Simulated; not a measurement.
# Y on Al(111): change of the work function, part 2 of 3

Aim: the work function of Al(111) at several coverages of Y (fcc site), and the dipole that each adsorbate carries.

Plane-wave DFT, PBE, built-in PAW.

So far, work function, upper face (eV): step 2 (the clean slab) 4.02.

**3. The covered slab, k-mesh 4×4×1, coverage 0.111 ML**

System of this step: YAl36 (Y/Al(111)). The cell holds 37 atoms: 36 Al and 1 Y. Cell: a = 8.591 Å, b = 8.591 Å, c = 27.701 Å, α = 90.0°, β = 90.0°, γ = 60.0°. Vacuum lies along c.

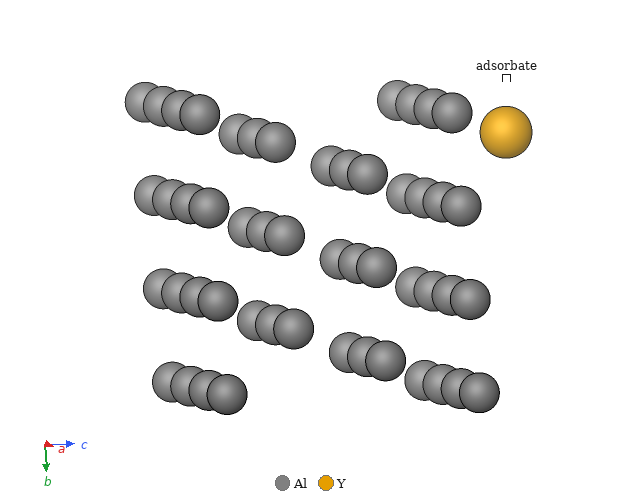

The cell of this step (aluminium grey, yttrium orange). Some periodic images of atoms are drawn too.

The clean slab as it ended is repeated in the plane and the adsorbate is set on one face; the cell's size fixes the coverage, and the k-mesh shrinks with it to keep the sampling density about even. Adsorbate and upper layers relax, since the dipole depends on the height.

Contents of input.yaml:

```yaml
crystal:
  lattice:
    - [8.5913473915, 0.0, 0.0]
    - [4.2956736957, 7.4403250937, 0.0]
    - [0.0, 0.0, 27.7011195029]
  atoms:
    - { symbol: Al, position: [0.0, 0.0, 0.3248966165] }
    - { symbol: Al, position: [0.1111111111, 0.1111111111, 0.4093072336] }
    - { symbol: Al, position: [0.2222222222, 0.2222222222, 0.4918198233] }
    - { symbol: Al, position: [0.0, 0.0, 0.5760601922] }
    - { symbol: Al, position: [0.0, 0.3333333333, 0.3248966165] }
    - { symbol: Al, position: [0.1111111111, 0.4444444444, 0.4093072336] }
    - { symbol: Al, position: [0.2222222222, 0.5555555556, 0.4918198233] }
    - { symbol: Al, position: [0.0, 0.3333333333, 0.5760601922] }
    - { symbol: Al, position: [0.0, 0.6666666667, 0.3248966165] }
    - { symbol: Al, position: [0.1111111111, 0.7777777778, 0.4093072336] }
    - { symbol: Al, position: [0.2222222222, 0.8888888889, 0.4918198233] }
    - { symbol: Al, position: [0.0, 0.6666666667, 0.5760601922] }
    - { symbol: Al, position: [0.3333333333, 0.0, 0.3248966165] }
    - { symbol: Al, position: [0.4444444444, 0.1111111111, 0.4093072336] }
    - { symbol: Al, position: [0.5555555556, 0.2222222222, 0.4918198233] }
    - { symbol: Al, position: [0.3333333333, 0.0, 0.5760601922] }
    - { symbol: Al, position: [0.3333333333, 0.3333333333, 0.3248966165] }
    - { symbol: Al, position: [0.4444444444, 0.4444444444, 0.4093072336] }
    - { symbol: Al, position: [0.5555555556, 0.5555555556, 0.4918198233] }
    - { symbol: Al, position: [0.3333333333, 0.3333333333, 0.5760601922] }
    - { symbol: Al, position: [0.3333333333, 0.6666666667, 0.3248966165] }
    - { symbol: Al, position: [0.4444444444, 0.7777777778, 0.4093072336] }
    - { symbol: Al, position: [0.5555555556, 0.8888888889, 0.4918198233] }
    - { symbol: Al, position: [0.3333333333, 0.6666666667, 0.5760601922] }
    - { symbol: Al, position: [0.6666666667, 0.0, 0.3248966165] }
    - { symbol: Al, position: [0.7777777778, 0.1111111111, 0.4093072336] }
    - { symbol: Al, position: [0.8888888889, 0.2222222222, 0.4918198233] }
    - { symbol: Al, position: [0.6666666667, 0.0, 0.5760601922] }
    - { symbol: Al, position: [0.6666666667, 0.3333333333, 0.3248966165] }
    - { symbol: Al, position: [0.7777777778, 0.4444444444, 0.4093072336] }
    - { symbol: Al, position: [0.8888888889, 0.5555555556, 0.4918198233] }
    - { symbol: Al, position: [0.6666666667, 0.3333333333, 0.5760601922] }
    - { symbol: Al, position: [0.6666666667, 0.6666666667, 0.3248966165] }
    - { symbol: Al, position: [0.7777777778, 0.7777777778, 0.4093072336] }
    - { symbol: Al, position: [0.8888888889, 0.8888888889, 0.4918198233] }
    - { symbol: Al, position: [0.6666666667, 0.6666666667, 0.5760601922] }
    - { symbol: "Y", position: [0.1111111111, 0.1111111111, 0.6751033835] }
kpoints:
  mp_grid: { grid: [4, 4, 1] }
hamiltonian:
  xc: pbe
scf:
  occupations: { method: fermi_dirac, width: 0.1 }
  convergence: { dr2_threshold: 1.0e-08 }
efield:
  axis: 3
  dipole_correction: true
  ramp_position: 0.97
  ramp_width: 0.06
relax:
  f_tol: 0.02
  max_steps: 60
  constraints:
    - { sites: [0, 1, 4, 5, 8, 9, 12, 13, 16, 17, 20, 21, 24, 25, 28, 29, 32, 33] }
output:
  write_potential: true
  write_density: true
  volumetric_format: npy
```

The run is started by

```
> dft run input.yaml --threads 2 --pin off --max-ram 4096MiB --backend cpu --events-out ev --progress --plain --runs-dir out
```

Numbers of over 12 decimals in the logs are rounded to 6 here.

Log:

```text
[...]
Crystal: 37 atoms, lattice volume = 1770.723 Å³
Basis set: ecut = 420 eV, 34695 PW (Γ), exchange–correlation on 120×120×384 points (8 copies of the dense FFT grid, shifted against one another)
Bands: 97, of which v1, the nominal top of the filled ones, is band 60 counted from 1 (59 counted from 0)
Symmetry: 6 space group operations
[...]
k-points: 4 of 16 (time reversal used)
[...]
SCF iter   1: F=—  HF=-23190.997143 eV  |F-HF|=—  |Δ(HF+E_count)|=         —  Δρ=3.96e-3  dr2=4.74e0  ethr=1.77e-3  p=0.456 e·Å  D=4.66e-2 V/Å  ΔV_dip=-1.29 eV  dr2_dipole=2.15e0  V_vac-E_F(+/−)=2.72/4.01 eV  ⟨swp⟩=21.0  Hψ=2962  notcnv=0  defer=1
[...]
SCF iter  10: F=-23190.850265 eV  HF=-23190.850265 eV  |F-HF|=7.82e-10  |Δ(HF+E_count)|=   2.65e-8  Δρ=1.48e-7  dr2=1.73e-9  ethr=8.40e-12  p=0.380 e·Å  D=3.88e-2 V/Å  ΔV_dip=-1.07 eV  dr2_dipole=2.56e-11  V_vac-E_F(+/−)=2.90/3.98 eV  ⟨swp⟩=10.5  Hψ=2478  notcnv=0
SCF 1 converged in 10 iterations: F = -23190.850265 eV  dr2 = 1.73e-9
[...]
relax step   1: F+E_penalty+E_count = -23190.85026467 eV  Δ(F+E_penalty+E_count) = +0.000e0 eV  max|allowed force component| = 1.814e0 eV/Å  Δτ_max = 0.0000 Å  (10 SCF iters, accepted)
[...]
SCF iter   1: F=—  HF=-23191.219582 eV  |F-HF|=—  |Δ(HF+E_count)|=         —  Δρ=2.41e-3  dr2=4.40e-1  ethr=2.79e-4  p=0.380 e·Å  D=3.88e-2 V/Å  ΔV_dip=-1.07 eV  dr2_dipole=8.14e-2  V_vac-E_F(+/−)=2.92/4.00 eV  ⟨swp⟩=1.5  Hψ=1343  notcnv=0  defer=5
[...]
eigensolver tolerance schedule calibrated: the retry pair's looser diagonalisation under-reported the residual by θ = 0.25 (0.24/decade); ethr = c·dr2/N_el runs at the constant in force after the calibration composes with the one it found (an armed cap, an earlier calibration), c = 1.8e-2
[...]
SCF iter   2: F=—  HF=-23191.180692 eV  |F-HF|=—  |Δ(HF+E_count)|=   3.89e-2  Δρ=7.93e-4  dr2=2.95e-2  ethr=6.65e-5  p=0.409 e·Å  D=4.18e-2 V/Å  ΔV_dip=-1.16 eV  dr2_dipole=1.54e-3  V_vac-E_F(+/−)=2.83/3.99 eV  ⟨swp⟩=2.2  Hψ=759  notcnv=0  defer=5
[...]
SCF iter   9: F=-23191.178623 eV  HF=-23191.178623 eV  |F-HF|=1.24e-9  |Δ(HF+E_count)|=   2.06e-8  Δρ=2.20e-7  dr2=3.22e-9  ethr=1.51e-12  p=0.418 e·Å  D=4.27e-2 V/Å  ΔV_dip=-1.18 eV  dr2_dipole=6.06e-10  V_vac-E_F(+/−)=2.81/3.99 eV  ⟨swp⟩=10.5  Hψ=2473  notcnv=0
SCF 2 converged in 9 iterations: F = -23191.178623 eV  dr2 = 3.22e-9
[...]
relax step   2: F+E_penalty+E_count = -23191.17862297 eV  Δ(F+E_penalty+E_count) = -3.284e-1 eV  max|allowed force component| = 1.177e0 eV/Å  Δτ_max = 0.1948 Å  (9 SCF iters, accepted)
[...]
SCF iter   9: F=-23191.306694 eV  HF=-23191.306694 eV  |F-HF|=1.26e-9  |Δ(HF+E_count)|=   2.08e-8  Δρ=1.80e-7  dr2=2.25e-9  ethr=1.46e-12  p=0.448 e·Å  D=4.58e-2 V/Å  ΔV_dip=-1.27 eV  dr2_dipole=4.76e-10  V_vac-E_F(+/−)=2.74/4.01 eV  ⟨swp⟩=9.5  Hψ=2297  notcnv=0
SCF 3 converged in 9 iterations: F = -23191.306694 eV  dr2 = 2.25e-9
relax step   3: F+E_penalty+E_count = -23191.30669419 eV  Δ(F+E_penalty+E_count) = -1.281e-1 eV  max|allowed force component| = 1.732e-1 eV/Å  Δτ_max = 0.1948 Å  (9 SCF iters, accepted)
[...]
relax step   4: F+E_penalty+E_count = -23191.33675937 eV  Δ(F+E_penalty+E_count) = -3.007e-2 eV  max|allowed force component| = 4.256e-2 eV/Å  Δτ_max = 0.0911 Å  (8 SCF iters, accepted)
SCF iter   1: F=—  HF=-23191.343930 eV  |F-HF|=—  |Δ(HF+E_count)|=         —  Δρ=3.48e-4  dr2=1.16e-2  ethr=4.86e-4  p=0.438 e·Å  D=4.47e-2 V/Å  ΔV_dip=-1.24 eV  dr2_dipole=9.77e-5  V_vac-E_F(+/−)=2.77/4.01 eV  ⟨swp⟩=2.0  Hψ=779  notcnv=0  defer=8
[...]
SCF iter   7: F=-23191.341924 eV  HF=-23191.341924 eV  |F-HF|=8.82e-9  |Δ(HF+E_count)|=   6.81e-8  Δρ=3.20e-7  dr2=3.45e-9  ethr=8.40e-12  p=0.438 e·Å  D=4.48e-2 V/Å  ΔV_dip=-1.24 eV  dr2_dipole=7.58e-11  V_vac-E_F(+/−)=2.78/4.02 eV  ⟨swp⟩=10.8  Hψ=2629  notcnv=0
SCF 5 converged in 7 iterations: F = -23191.341924 eV  dr2 = 3.45e-9
relax step   5: F+E_penalty+E_count = -23191.34192411 eV  Δ(F+E_penalty+E_count) = -5.165e-3 eV  max|allowed force component| = 1.406e-2 eV/Å  Δτ_max = 0.0395 Å  (7 SCF iters, accepted)
NSCF: frozen V_eff on 4 k-points
[...]
WARN: The output density's exchange-correlation potential varies sharply where the density is thin. Do not read a vacuum level from v_tot or v_xc, or from such a field of the output density. On a cell that repeats whose density bears no net charge and no dipole along the vacuum's axis use v_es (v_loc + v_h of the components); under efield.dipole_correction with no amplitude use v_es + v_field, which holds any externa [...]
SCF converged after 7 iterations
Free energy (F): -23191.341924 eV
[...]
Internal energy: -23190.760213 eV  (E = F + TS)
E sigma→0 (E₀):  -23191.051069 eV
Entropy (-TS):   -0.581711 eV (-15.722 meV/atom)
Fermi energy:    0.699553 eV
Dipole field:    D = 0.044772 V/Å  (p = 0.438118 e·Å, saw-weighted, corrected)
Work function:   Φ+ = 2.7758 eV   Φ− = 4.0160 eV
[...]
--- Forces (eV/Å), atoms counted from 1 ---
  atom   1  Al     0.04398492     0.02539470    -0.00081084
  atom   2  Al     0.00000000     0.00000000    -0.10157071
  atom   3  Al     0.00349786     0.00201949     0.00237081
  atom   4  Al     0.01217274     0.00702793    -0.00689575
  atom   5  Al     0.00000000    -0.05078941    -0.00081084
  atom   6  Al     0.00632390    -0.04358588     0.00093571
  atom   7  Al     0.00406800    -0.00234866     0.00908108
  atom   8  Al     0.00000000    -0.01405587    -0.00689575
  atom   9  Al     0.00794767    -0.00458859     0.01006918
  atom  10  Al     0.04090842     0.01631628     0.00093571
  atom  11  Al     0.00000000    -0.00403898     0.00237081
  atom  12  Al    -0.00027263     0.00015740    -0.00049256
  atom  13  Al    -0.04398492     0.02539470    -0.00081084
  atom  14  Al    -0.03458453     0.02726959     0.00093571
  atom  15  Al    -0.00000000     0.00469732     0.00908108
  atom  16  Al    -0.01217274     0.00702793    -0.00689575
  atom  17  Al    -0.04780609    -0.02760086     0.01113207
  atom  18  Al     0.00000000     0.00000000     0.04888782
  atom  19  Al    -0.00406800    -0.00234866     0.00908108
  atom  20  Al    -0.00225530    -0.00130210     0.00755926
  atom  21  Al    -0.00000000     0.05520171     0.01113207
  atom  22  Al    -0.04090842     0.01631628     0.00093571
  atom  23  Al    -0.00170989     0.00098720     0.00410303
  atom  24  Al    -0.00000000     0.00260420     0.00755926
  atom  25  Al    -0.00000000     0.00917718     0.01006918
  atom  26  Al     0.03458453     0.02726959     0.00093571
  atom  27  Al    -0.00349786     0.00201949     0.00237081
  atom  28  Al     0.00000000    -0.00031480    -0.00049256
  atom  29  Al     0.04780609    -0.02760086     0.01113207
  atom  30  Al    -0.00632390    -0.04358588     0.00093571
  atom  31  Al     0.00000000    -0.00197441     0.00410303
  atom  32  Al     0.00225530    -0.00130210     0.00755926
  atom  33  Al    -0.00794767    -0.00458859     0.01006918
  atom  34  Al     0.00000000     0.00000000    -0.06321873
  atom  35  Al     0.00170989     0.00098720     0.00410303
  atom  36  Al     0.00027263     0.00015740    -0.00049256
  atom  37  Y     -0.00000000    -0.00000000     0.00194716
  max |Σ_I F_I| component: 8.61e-6 eV/Å
--- Band table (eV) ---
  k-point 0: bands = [... 56 lower, 0.2007, 0.2007, 0.2793, 0.3001, 0.3001, 0.3108, 0.7440, 0.7440, ... 33 higher]
  k-point 1: bands = [... 56 lower, 0.2921, 0.3806, 0.4487, 0.4708, 0.5416, 0.5971, 0.9572, 1.0598, ... 33 higher]
  k-point 2: bands = [... 56 lower, 0.6357, 0.6544, 0.7264, 0.8234, 0.9158, 0.9269, 1.2761, 1.3510, ... 33 higher]
  k-point 3: bands = [... 56 lower, 0.6095, 0.7506, 0.7760, 0.8617, 0.9239, 0.9899, 1.0812, 1.1571, ... 33 higher]
--- Relaxed structure (5 steps of the walk, 5 accepted, 0 SCFs on fresh bases) ---
  F+E_penalty+E_count = -23191.34192411 eV   max|allowed force component| = 1.406e-2 eV/Å
  atoms:
    - { symbol: Al, position: [1.111111328069972e-11, 1.1111113280699722e-11, 0.324897] }
    - { symbol: Al, position: [0.111111, 0.111111, 0.4093072336] }
    - { symbol: Al, position: [0.222720, 0.222720, 0.491520] }
    - { symbol: Al, position: [-0.00452924, -0.00452924, 0.574010] }
    - { symbol: Al, position: [1.1111139786024182e-11, 0.333333, 0.324897] }
    - { symbol: Al, position: [0.111111, 0.444444, 0.4093072336] }
    - { symbol: Al, position: [0.222962, 0.555186, 0.492780] }
    - { symbol: Al, position: [-0.00452924, 0.342392, 0.574010] }
    - { symbol: Al, position: [-2.2222168549745902e-11, 0.666667, 0.324897] }
    - { symbol: Al, position: [0.111111, 0.777778, 0.4093072336] }
    - { symbol: Al, position: [0.222720, 0.887893, 0.491520] }
    - { symbol: Al, position: [-0.000653551, 0.666993, 0.575493] }
    - { symbol: Al, position: [0.333333, 1.1111113280699723e-11, 0.324897] }
    - { symbol: Al, position: [0.444444, 0.111111, 0.4093072336] }
    - { symbol: Al, position: [0.555186, 0.222962, 0.492780] }
    - { symbol: Al, position: [0.342392, -0.00452924, 0.574010] }
    - { symbol: Al, position: [0.333333, 0.333333, 0.324897] }
    - { symbol: Al, position: [0.444444, 0.444444, 0.4093072336] }
    - { symbol: Al, position: [0.555186, 0.555186, 0.492780] }
    - { symbol: Al, position: [0.331870, 0.331870, 0.579704] }
    - { symbol: Al, position: [0.333333, 0.666667, 0.324897] }
    - { symbol: Al, position: [0.444444, 0.777778, 0.4093072336] }
    - { symbol: Al, position: [0.556545, 0.888394, 0.491330] }
    - { symbol: Al, position: [0.331870, 0.669593, 0.579704] }
    - { symbol: Al, position: [0.666667, -2.2222204306928902e-11, 0.324897] }
    - { symbol: Al, position: [0.777778, 0.111111, 0.4093072336] }
    - { symbol: Al, position: [0.887893, 0.222720, 0.491520] }
    - { symbol: Al, position: [0.666993, -0.000653551, 0.575493] }
    - { symbol: Al, position: [0.666667, 0.333333, 0.324897] }
    - { symbol: Al, position: [0.777778, 0.444444, 0.4093072336] }
    - { symbol: Al, position: [0.888394, 0.556545, 0.491330] }
    - { symbol: Al, position: [0.669593, 0.331870, 0.579704] }
    - { symbol: Al, position: [0.666667, 0.666667, 0.324897] }
    - { symbol: Al, position: [0.777778, 0.777778, 0.4093072336] }
    - { symbol: Al, position: [0.888394, 0.888394, 0.491330] }
    - { symbol: Al, position: [0.666993, 0.666993, 0.575493] }
    - { symbol: Y, position: [0.111111, 0.111111, 0.657393] }
```

It took 3.7 min on 2 threads of Arm Neoverse V1, shared host; peak memory 2.2 GiB; 7.2 min of CPU time.

The steps of the relaxation:

```tsv
step	energy less that of the first step (eV)	largest force component (eV/Å)
1	0.0000	1.8143
2	-0.3284	1.1769
3	-0.4564	0.1732
4	-0.4865	0.0426
5	-0.4917	0.0141
```

The run keeps the 6 symmetry operations that it works with, so distortions that break them were not tested.

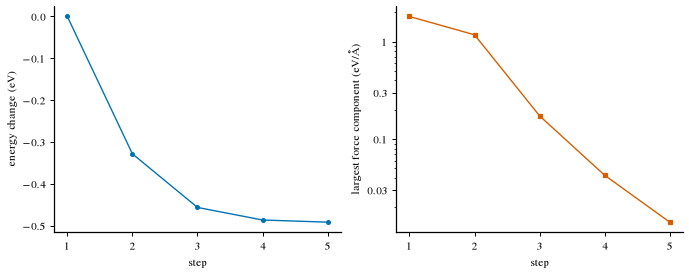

Energy and largest force along the relaxation.

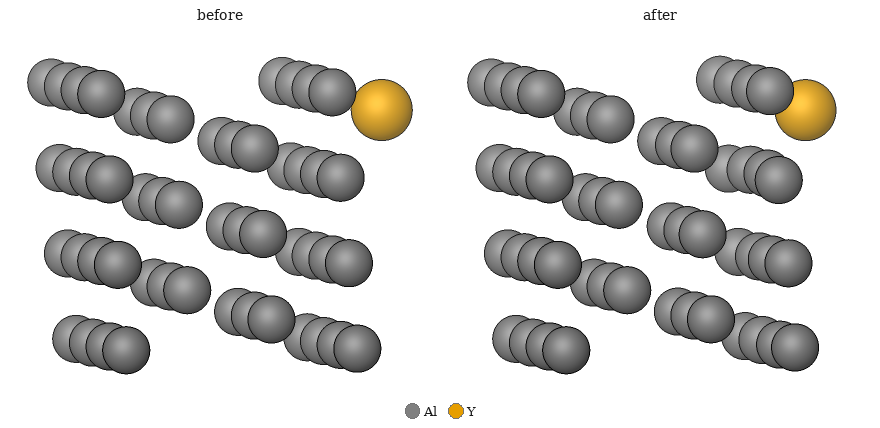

The structure before and after the relaxation, drawn at the same scale.

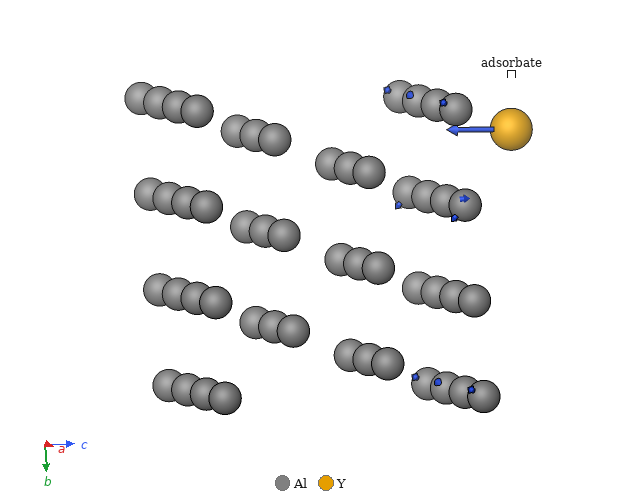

Displacements in the relaxation, exaggerated; the longest in the cell stands for 0.49 Å. Some periodic images of atoms are drawn too.

The atoms that moved most (Å):

```tsv
atom	dx	dy	dz	length
Y37	0.000	0.000	-0.491	0.491
Al24	0.000	0.022	0.101	0.103
Al32	0.019	-0.011	0.101	0.103
Al20	-0.019	-0.011	0.101	0.103
Al8	0.000	0.067	-0.057	0.088
Al16	0.058	-0.034	-0.057	0.088
Al4	-0.058	-0.034	-0.057	0.088
Al7	0.005	-0.003	0.027	0.027
```

Final coordinates:

```xyz
37
Lattice="8.5913 0.0000 0.0000 4.2957 7.4403 0.0000 0.0000 0.0000 27.7011" Properties=species:S:1:pos:R:3
Al    0.0000    0.0000    9.0000
Al    1.4319    0.8267   11.3383
Al    2.8702    1.6571   13.6157
Al   -0.0584   -0.0337   15.9007
Al    1.4319    2.4801    9.0000
Al    2.8638    3.3068   11.3383
Al    4.3004    4.1308   13.6506
Al    1.4319    2.5475   15.9007
Al    2.8638    4.9602    9.0000
Al    4.2957    5.7869   11.3383
Al    5.7276    6.6062   13.6157
Al    2.8596    4.9626   15.9418
Al    2.8638    0.0000    9.0000
Al    4.2957    0.8267   11.3383
Al    5.7276    1.6589   13.6506
Al    2.9222   -0.0337   15.9007
Al    4.2957    2.4801    9.0000
Al    5.7276    3.3068   11.3383
Al    7.1547    4.1308   13.6506
Al    4.2768    2.4692   16.0585
Al    5.7276    4.9602    9.0000
Al    7.1595    5.7869   11.3383
Al    8.5977    6.6099   13.6104
Al    5.7276    4.9820   16.0585
Al    5.7276    0.0000    9.0000
Al    7.1595    0.8267   11.3383
Al    8.5849    1.6571   13.6157
Al    5.7276   -0.0049   15.9418
Al    7.1595    2.4801    9.0000
Al    8.5913    3.3068   11.3383
Al   10.0232    4.1409   13.6104
Al    7.1783    2.4692   16.0585
Al    8.5913    4.9602    9.0000
Al   10.0232    5.7869   11.3383
Al   11.4488    6.6099   13.6104
Al    8.5956    4.9626   15.9418
Y     1.4319    0.8267   18.2105
```

Numbers from this step:

```yaml
energy_at_zero_smearing: -23191.0511 eV
work_function_upper_face: 2.776 eV
work_function_lower_face: 4.016 eV
dipole_along_the_normal: 0.4381 e·Å
step_between_the_vacuum_levels: -1.240 eV
```

Running mean over 2.338 Å of the planar mean; the ramp of the sawtooth is left out. The electron's electrostatic potential energy less the Fermi level by z:

```tsv
z (Å)	electron's electrostatic potential energy less the Fermi level (eV)
4	4.02
5	4.01
6	3.92
7	2.92
8	-1.35
9	-4.38
10	-4.57
11	-4.60
12	-4.76
13	-4.75
14	-4.60
15	-4.55
16	-4.38
17	-2.15
18	0.715
19	1.45
20	2.40
21	2.71
22	2.77
23	2.77
24	2.78
```

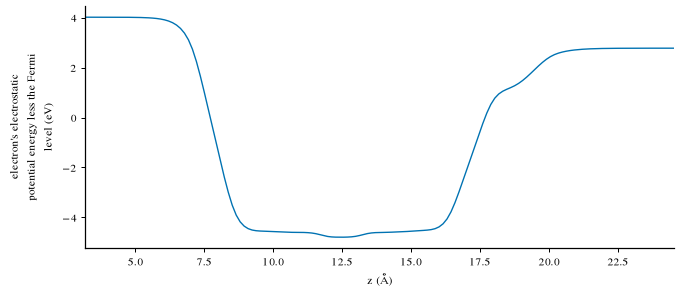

Electron's electrostatic potential energy less the Fermi level against z.

The relaxation took 5 steps and lowered the energy by 0.49 eV; the largest force on the free atoms ends at 0.014 eV/Å.

The covered face has 2.78 eV, -1.24 eV against the clean one; the bare back face has moved by -0.00 eV, a measure of how thin the slab is.

(Part 2 of 3 ends here.)

[Logs are printed without paths, hosts, clocks, repeated set-up lines and the standing remarks that a program may print on its own settings, such as how far it seeks lower states.]

[Hosts, paths, dates, database ids (printed as entryN), source tags and the programs' standing remarks are cut or masked in the printed files.]

[Maps of the electrostatic potential energy from the program leave out the sawtooth potential of an applied field or a dipole correction, so their vacuum need not be flat; planar profiles and work functions include it.]
